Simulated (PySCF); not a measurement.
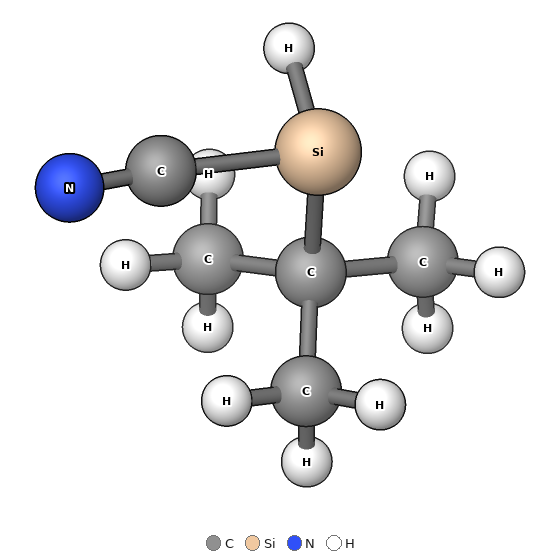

Structure of C₅H₁₀NSi⁻, SMILES CC(C)(C)[SiH-]C#N.

Vertical TDDFT excitations, ωB97X-D/def2-SVPD (IEF-PCM tetrahydrofuran), PySCF 2.14.0, at a PBE0-D3(BJ)/def2-SVP geometry (no frequency check).

Predict the low-lying singlet excitations and the spectrum.

The lowest singlet lies at 4.39 eV (282 nm, f = 0.077); the brightest of the first 6 is S2 at 4.96 eV (250 nm), f = 0.258, mainly HOMO → LUMO+2 (85 %). No singlet lies below 3.1 eV (beyond 400 nm), so at this level no vertical transition falls in the visible.


| state | E (eV) | λ (nm) | f | main character |
| --- | --- | --- | --- | --- |
| S1 | 4.39 | 282 | 0.077 | HOMO → LUMO (73 %) |
| S2 | 4.96 | 250 | 0.258 | HOMO → LUMO+2 (85 %) |
| S3 | 5.05 | 246 | 0.222 | HOMO → LUMO+1 (62 %) |
| S4 | 5.74 | 216 | 0.140 | HOMO → LUMO+4 (55 %) |
| S5 | 5.91 | 210 | 0.050 | HOMO → LUMO+3 (40 %) |
| S6 | 6.58 | 189 | 0.039 | HOMO−1 → LUMO (61 %) |

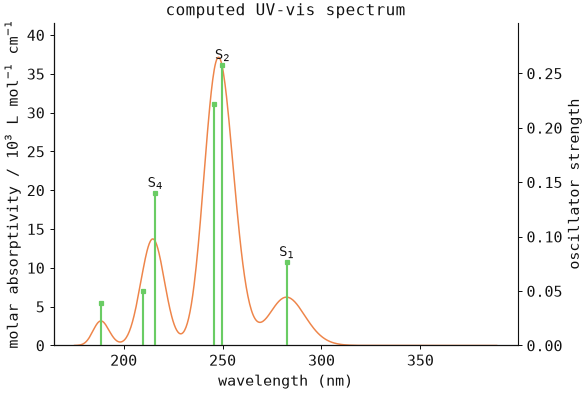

The lowest 6 singlet states are shown; each is broadened by a Gaussian of 1/e half-width 0.20 eV. Sticks give oscillator strengths (right axis).

Known limits of this run: core orbitals are frozen in the response.

Timing: the TDDFT wB97X-D/def2-SVPD run behind this (17 atoms in its input) took 1.9 min of wall time on one thread of Intel Xeon at 2.5 GHz, with a peak memory of 1.1 GiB. The host was shared, so the time is rough.
